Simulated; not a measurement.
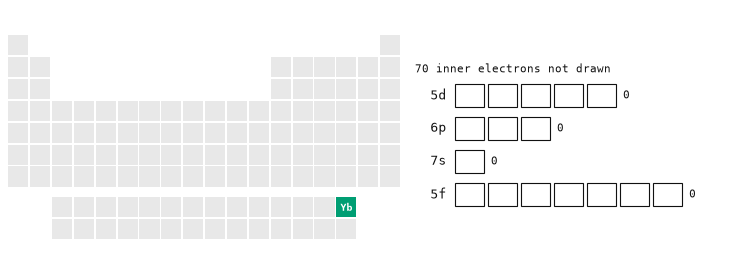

*Left, the place of ytterbium in the periodic table; right, the outer shells as the input fills them: a box for each of the 2l + 1 orbitals, shaded by the share of the shell that is filled, with the electron count at the right.*

Atomic calculation, with input and output: Yb

Atomic ytterbium (Yb) in the configuration [Xe] 4f14 6s2. Computed at this level: scalar-relativistic Kohn-Sham, LDA (Slater exchange, VWN5 correlation), spin-unpolarised, spherical densities, finite nucleus (the in-house radial solver).

Input file:
```
Z 70
configuration [Xe] 4f14 6s2 5d0 6p0 7s0 5f0
relativity scalar-relativistic
functional lda,vwn5
spin unpolarised
nucleus finite rms 5.3108 fm
c 137.035999084
```

Energies in input and log are in hartree, lengths in bohr (the nuclear radius in fm).

Hardware: 1 CPU thread, shared host.

Log:
```
1s      1   2.0000       -2248.07731332
2s      1   2.0000        -380.94438062
2p      1   6.0000        -335.95006488
3s      1   2.0000         -85.84475116
3p      1   6.0000         -72.27588165
3d      1  10.0000         -55.70206299
4s      1   2.0000         -16.86519830
4p      1   6.0000         -12.40738342
4d      1  10.0000          -6.53386102
4f      1  14.0000          -0.11961199
5s      1   2.0000          -2.02456699
5p      1   6.0000          -1.01412410
6s      1   2.0000          -0.14985009
5d      1   0.0000          -0.03046745
6p      1   0.0000          -0.04245140
7s      1   0.0000          -0.00258964
5f      1   0.0000           0.00027128
Etot -14049.54744631218
Ekin 15302.83044752874
Encl -34588.99851141908
Eh 5520.778511052629
Exc -284.15789347447264
err 5.07674815244841e-09
it 29
```

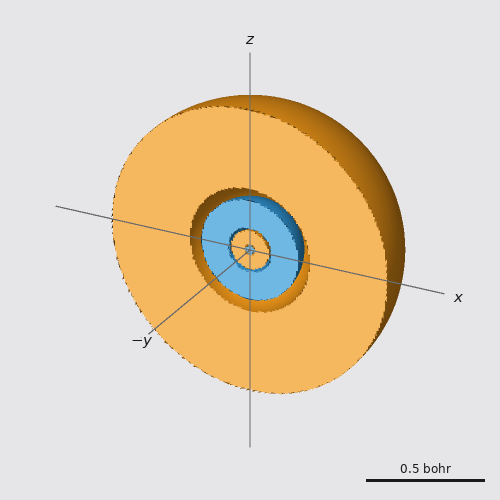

*The 4s orbital. The radial function comes from the spherical calculation and is multiplied by a real spherical harmonic; the overall sign is chosen so that the largest lobe of P(r) is positive; at the scalar-relativistic level it is the large component. The surface of constant |ψ| that holds about 85 % of the electron is drawn, orange where ψ is positive and blue where it is negative, with the half in front of the xz plane cut away and the cut face painted.*

It has no angular node and 3 radial nodes, at r = 0.0237, 0.0949 and 0.255 bohr. The outermost maximum of P² lies at 0.455 bohr, ⟨r⟩ = 0.488 bohr, 90 % of the charge lies within 0.702 bohr, and the eigenvalue is −458.9 eV, with 2 electrons in the shell.

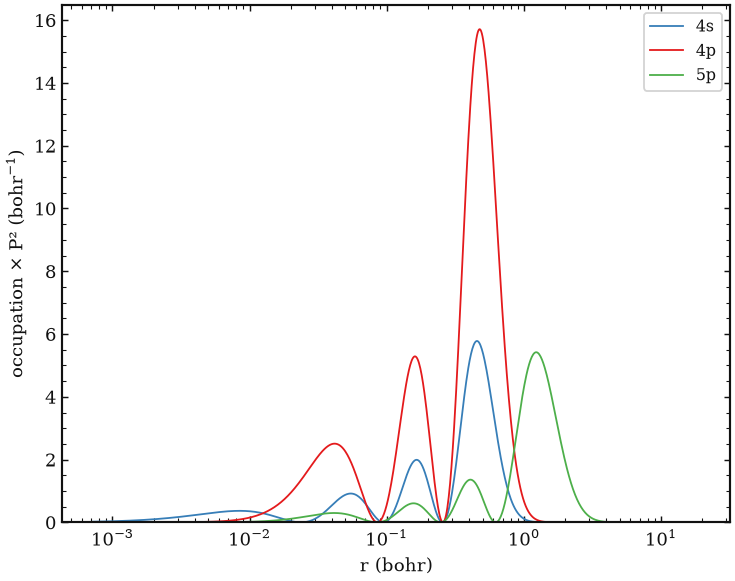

*The radial probability densities P² of 4p, 4s and 5p, each times its occupation.*

4s: outer maximum at 0.455 bohr, ⟨r⟩ = 0.488 bohr, 3 nodes, eigenvalue −458.9 eV; 4p: outer maximum at 0.476 bohr, ⟨r⟩ = 0.519 bohr, 2 nodes, eigenvalue −337.6 eV; 5p: outer maximum at 1.23 bohr, ⟨r⟩ = 1.45 bohr, 3 nodes, eigenvalue −27.6 eV.

Key numbers:

- outcome: converged
- total energy: −14049.5474 hartree
- kinetic energy: 15302.8304 hartree
- electron–nucleus energy: −34588.9985 hartree
- Hartree energy: 5520.7785 hartree
- exchange–correlation energy: −284.157893 hartree
- radius at density 0.001 e/bohr³: 5.02 bohr
- SCF iterations: 29
- wall time: 2 s
